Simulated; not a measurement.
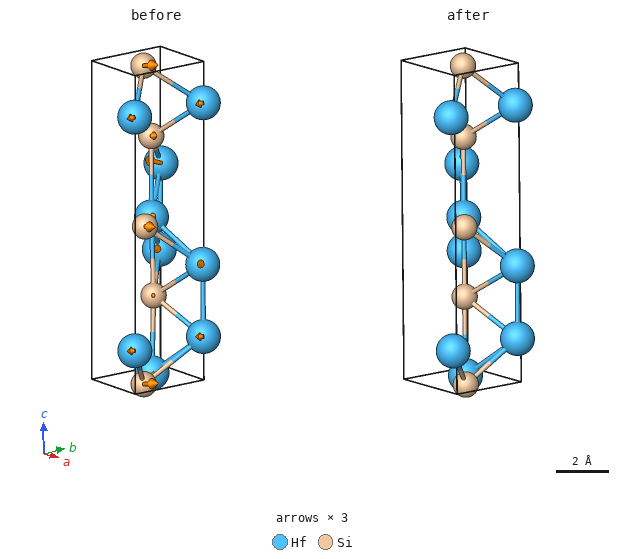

The structure of a crystal of Hf₃Si₂ (a generated structure, set up in P1) (coarse preliminary run) before (left) and after (right) a relaxation, at one scale. The orange arrows give the displacements (the part carried along by the change of the cell is left out), magnified 3 times.

The picture is a ball-and-stick view of the cell of the calculation, seen slightly off an axis.

Method: DFT PBE, scalar-relativistic, plane waves, PAW. (plane-wave cutoff 420 eV; k-point mesh 6 × 6 × 2; occupations gaussian; smearing width 0.2 eV; no spin polarisation; cell and atoms relaxed; force threshold 0.025 eV/Å; at most 60 steps)

Q: What changed between the two?

A: The run was cut off at its time limit before the relaxation converged, so the last structure is only a point on the way. Over 3 geometry steps the energy falls by 50.6 meV per atom. Largest force component: 1.4 eV/Å at the start, 0.42 eV/Å at the end. Pressure: −0.27 GPa at the start and 0.56 GPa at the end. The atom that moves furthest relative to the cell is a Hf atom (0.37 Å roughly along −a). By element the largest moves are Hf 0.37 Å, Si 0.27 Å. The volume changes by −0.5 %, with a 4.497 → 4.634 Å (+3.0 %), b 4.372 → 4.012 Å (−8.3 %), c 12.415 → 12.433 Å (+0.1 %), α 89.0° → 89.8°, β 90.1° → 90.2°, γ 120.8° → 115.6°. Near-neighbour distances that change, for instance: Hf–Si 3.038 → 3.702 Å, Hf–Si 3.103 → 3.644 Å, Hf–Si 3.103 → 3.618 Å, Hf–Si 3.137 → 3.592 Å. The space group stays P1 (No. 1). The run took 5.9 min on 1 thread of Intel(R) Xeon(R) Platinum 8488C (Sapphire Rapids), on a shared host, peak memory 0.88 GiB.
